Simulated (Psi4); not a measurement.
# HCl (SMILES Cl) at HF/def2-TZVP

What is the vertical electron affinity of HCl at HF/def2-TZVP? Input form: a Python script.

The calculation is run with Psi4 1.11.

### 1 The system as given

HCl has 2 atoms, charge 0, and is taken as a singlet. As SMILES, `Cl`. The coordinates come from a PBE0-D4/def2-TZVP relaxation.

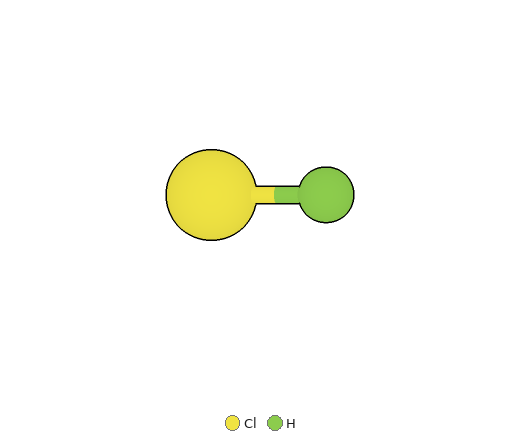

The structure, seen from a chosen angle (chlorine yellow, hydrogen green).

### 2 The energy at HF/def2-TZVP

The input, clh.py:

```python
import psi4

psi4.set_memory('1600 MB')
psi4.set_num_threads(1)
psi4.set_output_file('clh.out', False)

mol = psi4.geometry("""
0 1
Cl     1.03179046    -0.33731611     0.53063510
H     -1.03179046     0.33731611    -0.53063510
units bohr
symmetry c1
""")

psi4.set_options(dict(basis='def2-TZVP', puream=True, scf_type='pk'))

result = psi4.energy('hf')
print(f'hf energy: {result:.10f} Eh')
for k, v in sorted(psi4.core.scalar_variables().items()):
    print(f'{k:45s} {v:18.10f}')
```

The run is started by

```sh
python clh.py
```

clh.out:

```text
Psi4 1.11 release

   => Loading Basis Set <=

    Name: DEF2-TZVP
    Role: ORBITAL
    Keyword: BASIS

         ---------------------------------------------------------
                                   SCF
                              RHF Reference
                        1 Threads,   1525 MiB Core
         ---------------------------------------------------------

  ==> Geometry <==

    Molecular point group: c1
    Full point group: C_inf_v

    Geometry (in Bohr), charge = 0, multiplicity = 1:

       Center              X                  Y                   Z               Mass
    ------------   -----------------  -----------------  -----------------  -----------------
         CL           0.000000000000     0.000000000000     0.067695947906    34.968852682000
         H           -0.000000000000    -0.000000000000    -2.348869648775     1.007825032230

  Running in c1 symmetry.

  Rotational constants: A = ************  B =     10.52329  C =     10.52329 [cm^-1]
  Rotational constants: A = ************  B = 315480.33126  C = 315480.33126 [MHz]
  Nuclear repulsion =    7.034776967508856

  Charge       = 0
  Multiplicity = 1
  Electrons    = 18
  Nalpha       = 9
  Nbeta        = 9

  ==> Algorithm <==

  SCF Algorithm Type is PK.
  DIIS enabled.
  MOM disabled.
  Fractional occupation disabled.
  Guess Type is SAD.
  Energy threshold   = 1.00e-06
  Density threshold  = 1.00e-06
  Integral threshold = 1.00e-12

  ==> Primary Basis <==

  Basis Set: DEF2-TZVP
    Blend: DEF2-TZVP
    Number of shells: 17
    Number of basis functions: 43
    Number of Cartesian functions: 48
    Spherical Harmonics?: true
    Max angular momentum: 3

  ==> Integral Setup <==

  Using in-core PK algorithm.
   Calculation information:
      Number of atoms:                   2
      Number of AO shells:              17
      Number of primitives:             33
      Number of atomic orbitals:        48
      Number of basis functions:        43

      Integral cutoff                 1.00e-12
      Number of threads:                 1

  Performing in-core PK
  Using 895862 doubles for integral storage.
  We computed 11781 shell quartets total.
  Whereas there are 11781 unique shell quartets.

  ==> DiskJK: Disk-Based J/K Matrices <==

    J tasked:                  Yes
    K tasked:                  Yes
    wK tasked:                  No
    Memory [MiB]:             1144
    Schwarz Cutoff:          1E-12

  Minimum eigenvalue in the overlap matrix is 1.8402135959E-02.
  Reciprocal condition number of the overlap matrix is 4.7556409300E-03.
    Using symmetric orthogonalization.

  ==> Pre-Iterations <==

  SCF Guess: Superposition of Atomic Densities via on-the-fly atomic UHF (no occupation information).

   -------------------------
    Irrep   Nso     Nmo
   -------------------------
     A         43      43
   -------------------------
    Total      43      43
   -------------------------

  ==> Iterations <==

                        Total Energy        Delta E     RMS |[F,P]|

   @RHF iter SAD:  -459.91443825320658   -4.59914e+02   0.00000e+00
   @RHF iter   1:  -460.07629098617264   -1.61853e-01   4.78063e-03 DIIS/ADIIS
   @RHF iter   2:  -460.09535793540624   -1.90669e-02   1.84936e-03 DIIS/ADIIS
   @RHF iter   3:  -460.09769576094556   -2.33783e-03   3.51961e-04 DIIS/ADIIS
   @RHF iter   4:  -460.09801982455991   -3.24064e-04   9.12708e-05 DIIS
   @RHF iter   5:  -460.09804344097421   -2.36164e-05   1.14058e-05 DIIS
   @RHF iter   6:  -460.09804369178738   -2.50813e-07   1.79174e-06 DIIS
   @RHF iter   7:  -460.09804369819136   -6.40398e-09   3.40592e-07 DIIS
  Energy and wave function converged.

  ==> Post-Iterations <==

    Orbital Energies [Eh]
    ---------------------

    Doubly Occupied:

       1A   -104.844520     2A    -10.572555     3A     -8.039714
       4A     -8.037896     5A     -8.037896     6A     -1.114722
       7A     -0.623798     8A     -0.474935     9A     -0.474935

    Virtual:

      10A      0.127618    11A      0.324109    12A      0.492081
      13A      0.492081    14A      0.512090    15A      0.592804
      16A      0.592804    17A      0.632936    18A      0.632936
      19A      0.846895    20A      0.954264    21A      1.744968
      22A      1.744968    23A      1.985075    24A      2.077589
      25A      2.077589    26A      2.082141    27A      2.082141
      28A      2.220487    29A      2.385804    30A      2.385804
      31A      2.408302    32A      2.408302    33A      2.512240
      34A      2.512240    35A      2.522655    36A      2.788036
      37A      2.788036    38A      2.843725    39A      3.628114
      40A     11.441855    41A     11.441855    42A     11.520355
      43A     25.234757

    Final Occupation by Irrep:
              A
    DOCC [     9 ]
    NA   [     9 ]
    NB   [     9 ]

  @RHF Final Energy:  -460.09804369819136

   => Energetics <=

    Nuclear Repulsion Energy =              7.0347769675088561
    One-Electron Energy =                -649.8236975900383641
    Two-Electron Energy =                 182.6908769243381698
    Total Energy =                       -460.0980436981913613

Computation Completed

Properties will be evaluated at   0.000000,   0.000000,   0.000000 [a0]

Properties computed using the SCF density matrix

 Multipole Moments:

 ------------------------------------------------------------------------------------
     Multipole            Electronic (a.u.)      Nuclear  (a.u.)        Total (a.u.)
 ------------------------------------------------------------------------------------

 L = 1.  Multiply by 2.5417464519 to convert [e a0] to [Debye]
 Dipole X            :          0.0000000           -0.0000000            0.0000000
 Dipole Y            :         -0.0000000           -0.0000000           -0.0000000
 Dipole Z            :          0.6863017           -1.1980385           -0.5117369
 Magnitude           :                                                    0.5117369

 ------------------------------------------------------------------------------------

	total time  =          1 seconds =       0.02 minutes
```

The script printed:

```text
hf energy: -460.0980436982 Eh
CURRENT ENERGY                                   -460.0980436982
CURRENT REFERENCE ENERGY                         -460.0980436982
DD SOLVATION ENERGY                                 0.0000000000
HF KINETIC ENERGY                                 460.0861456981
HF POTENTIAL ENERGY                              -920.1841893963
HF TOTAL ENERGY                                  -460.0980436982
HF VIRIAL RATIO                                     2.0000258604
NUCLEAR REPULSION ENERGY                            7.0347769675
ONE-ELECTRON ENERGY                              -649.8236975900
PCM POLARIZATION ENERGY                             0.0000000000
PE ENERGY                                           0.0000000000
SCF ITERATION ENERGY                             -460.0980436982
SCF ITERATIONS                                      7.0000000000
SCF TOTAL ENERGY                                 -460.0980436982
TWO-ELECTRON ENERGY                               182.6908769243
```

Wall time 2.6 s (1 thread of AMD EPYC 7B13 (Zen 3), shared host); peak memory 0.2 GiB.

### 3 The doublet anion, same level

The input, run.py:

```python
import psi4

psi4.set_memory(1600000000)
psi4.set_num_threads(1)
psi4.set_output_file('output.dat', False)

geom = psi4.geometry("""
-1 2
Cl     1.03179046    -0.33731611     0.53063510
H     -1.03179046     0.33731611    -0.53063510
units bohr
symmetry c1
""")

options = {'reference': 'uhf', 'puream': True, 'scf_type': 'pk', 'maxiter': 100}
psi4.set_options(options)

energy_value, wavefunction = psi4.energy("hf/def2-TZVP", molecule=geom, return_wfn=True)
print('E =', round(energy_value, 9))
```

The run is started by

```sh
python run.py
```

output.dat:

```text
Psi4 1.11 release

   => Loading Basis Set <=

    Name: DEF2-TZVP
    Role: ORBITAL
    Keyword: BASIS

         ---------------------------------------------------------
                                   SCF
                              UHF Reference
                        1 Threads,   1525 MiB Core
         ---------------------------------------------------------

  ==> Geometry <==

    Molecular point group: c1
    Full point group: C_inf_v

    Geometry (in Bohr), charge = -1, multiplicity = 2:

       Center              X                  Y                   Z               Mass
    ------------   -----------------  -----------------  -----------------  -----------------
         CL           0.000000000000     0.000000000000     0.067695947906    34.968852682000
         H           -0.000000000000    -0.000000000000    -2.348869648775     1.007825032230

  Running in c1 symmetry.

  Rotational constants: A = ************  B =     10.52329  C =     10.52329 [cm^-1]
  Rotational constants: A = ************  B = 315480.33126  C = 315480.33126 [MHz]
  Nuclear repulsion =    7.034776967508856

  Charge       = -1
  Multiplicity = 2
  Electrons    = 19
  Nalpha       = 10
  Nbeta        = 9

  ==> Algorithm <==

  SCF Algorithm Type is PK.
  DIIS enabled.
  MOM disabled.
  Fractional occupation disabled.
  Guess Type is SAD.
  Energy threshold   = 1.00e-06
  Density threshold  = 1.00e-06
  Integral threshold = 1.00e-12

  ==> Primary Basis <==

  Basis Set: DEF2-TZVP
    Blend: DEF2-TZVP
    Number of shells: 17
    Number of basis functions: 43
    Number of Cartesian functions: 48
    Spherical Harmonics?: true
    Max angular momentum: 3

  ==> Integral Setup <==

  Using in-core PK algorithm.
   Calculation information:
      Number of atoms:                   2
      Number of AO shells:              17
      Number of primitives:             33
      Number of atomic orbitals:        48
      Number of basis functions:        43

      Integral cutoff                 1.00e-12
      Number of threads:                 1

  Performing in-core PK
  Using 895862 doubles for integral storage.
  We computed 11781 shell quartets total.
  Whereas there are 11781 unique shell quartets.

  ==> DiskJK: Disk-Based J/K Matrices <==

    J tasked:                  Yes
    K tasked:                  Yes
    wK tasked:                  No
    Memory [MiB]:             1144
    Schwarz Cutoff:          1E-12

  Minimum eigenvalue in the overlap matrix is 1.8402135959E-02.
  Reciprocal condition number of the overlap matrix is 4.7556409300E-03.
    Using symmetric orthogonalization.

  ==> Pre-Iterations <==

  SCF Guess: Superposition of Atomic Densities via on-the-fly atomic UHF (no occupation information).

   -------------------------
    Irrep   Nso     Nmo
   -------------------------
     A         43      43
   -------------------------
    Total      43      43
   -------------------------

  ==> Iterations <==

                        Total Energy        Delta E     RMS |[F,P]|

   @UHF iter SAD:  -459.91443825320658   -4.59914e+02   0.00000e+00
   @UHF iter   1:  -459.95045320528391   -3.60150e-02   5.90825e-03 DIIS/ADIIS
   @UHF iter   2:  -459.97938402027756   -2.89308e-02   2.62141e-03 DIIS/ADIIS
   @UHF iter   3:  -459.98348364541539   -4.09963e-03   4.11249e-04 DIIS/ADIIS
   @UHF iter   4:  -459.98410407724401   -6.20432e-04   1.61543e-04 DIIS/ADIIS
   @UHF iter   5:  -459.98424651831272   -1.42441e-04   7.50930e-05 DIIS
   @UHF iter   6:  -459.98428239771869   -3.58794e-05   2.74295e-05 DIIS
   @UHF iter   7:  -459.98428652699937   -4.12928e-06   7.83989e-06 DIIS
   @UHF iter   8:  -459.98428672946005   -2.02461e-07   2.04500e-06 DIIS
   @UHF iter   9:  -459.98428673859394   -9.13388e-09   5.29987e-07 DIIS
  Energy and wave function converged.

  ==> Post-Iterations <==

   @Spin Contamination Metric:   3.456598641E-03
   @S^2 Expected:                7.500000000E-01
   @S^2 Observed:                7.534565986E-01
   @S   Expected:                5.000000000E-01
   @S   Observed:                5.000000000E-01

    Orbital Energies [Eh]
    ---------------------

    Alpha Occupied:

       1A   -104.555235     2A    -10.287702     3A     -7.756213
       4A     -7.751071     5A     -7.751071     6A     -0.853941
       7A     -0.364275     8A     -0.214770     9A     -0.214770
      10A      0.098616

    Alpha Virtual:

      11A      0.564026    12A      0.710766    13A      0.710766
      14A      0.726008    15A      0.857344    16A      0.857344
      17A      0.888851    18A      0.888851    19A      1.091128
      20A      1.195406    21A      2.041403    22A      2.041403
      23A      2.262080    24A      2.346811    25A      2.346811
      26A      2.347140    27A      2.347140    28A      2.506948
      29A      2.654850    30A      2.654850    31A      2.670193
      32A      2.670193    33A      2.773602    34A      2.773602
      35A      2.785933    36A      3.069838    37A      3.069838
      38A      3.150755    39A      3.918941    40A     11.722502
      41A     11.722502    42A     11.802908    43A     25.515139

    Beta Occupied:

       1A   -104.551380     2A    -10.282380     3A     -7.748215
       4A     -7.748215     5A     -7.747346     6A     -0.825719
       7A     -0.328789     8A     -0.204199     9A     -0.204199

    Beta Virtual:

      10A      0.414971    11A      0.597161    12A      0.728307
      13A      0.728307    14A      0.764392    15A      0.867126
      16A      0.867126    17A      0.892658    18A      0.892658
      19A      1.128506    20A      1.242013    21A      2.063080
      22A      2.063080    23A      2.274393    24A      2.351990
      25A      2.351990    26A      2.356491    27A      2.356491
      28A      2.525997    29A      2.660129    30A      2.660129
      31A      2.673616    32A      2.673616    33A      2.779529
      34A      2.779529    35A      2.798741    36A      3.086170
      37A      3.086170    38A      3.177055    39A      3.932351
      40A     11.725407    41A     11.725407    42A     11.810629
      43A     25.522474

    Final Occupation by Irrep:
              A
    DOCC [     9 ]
    SOCC [     1 ]
    NA   [    10 ]
    NB   [     9 ]

  @UHF Final Energy:  -459.98428673859394

   => Energetics <=

    Nuclear Repulsion Energy =              7.0347769675088561
    One-Electron Energy =                -654.7472564882485813
    Two-Electron Energy =                 187.7281927821457828
    Total Energy =                       -459.9842867385939371

  UHF NO Occupations:
  HONO-2 :    8  A 1.9998405
  HONO-1 :    9  A 1.9986431
  HONO-0 :   10  A 1.0000000
  LUNO+0 :   11  A 0.0013569
  LUNO+1 :   12  A 0.0001595
  LUNO+2 :   13  A 0.0001063
  LUNO+3 :   14  A 0.0001063

Computation Completed

Properties will be evaluated at   0.000000,   0.000000,   0.000000 [a0]

Properties computed using the SCF density matrix

 Multipole Moments:

 ------------------------------------------------------------------------------------
     Multipole            Electronic (a.u.)      Nuclear  (a.u.)        Total (a.u.)
 ------------------------------------------------------------------------------------

 L = 1.  Multiply by 2.5417464519 to convert [e a0] to [Debye]
 Dipole X            :          0.0000000           -0.0000000            0.0000000
 Dipole Y            :         -0.0000000           -0.0000000           -0.0000000
 Dipole Z            :          2.5192723           -1.1980385            1.3212338
 Magnitude           :                                                    1.3212338

 ------------------------------------------------------------------------------------

	total time  =          0 seconds =       0.00 minutes
```

Standard output:

```text
E = -459.984286739
```

Run time: 2.4 s. Hardware: 1 thread of AMD EPYC 7B13 (Zen 3), shared host; peak memory 0.2 GiB.

### 4 Summary of results

Level: HF/def2-TZVP.

```
                                         quantity          value
                        singlet HCl: total energy  -460.09804 Eh
                       singlet HCl: dipole moment         1.30 D
                         singlet HCl: HOMO energy      -12.92 eV
                         singlet HCl: LUMO energy        3.47 eV
                       singlet HCl: HOMO–LUMO gap       16.40 eV
                      doublet anion: total energy  -459.98429 Eh
doublet anion: HOMO energy (highest over α and β)        2.68 eV
 doublet anion: LUMO energy (lowest over α and β)       11.29 eV
                              doublet anion: ⟨S²⟩          0.753
vertical electron affinity (to the doublet anion)      -3.095 eV
```

**Reading.** The anion lies 3.10 eV (299 kJ/mol) above the neutral: the electron isn't bound at this level, and such a value depends on the basis. Without diffuse functions anions come out too high. Hartree–Fock misses the correlation that binds many anions. The HOMO (doublet anion) lies at positive energy, 2.68 eV: the electron is unbound at this level or held by a compact basis; values depend on the basis.
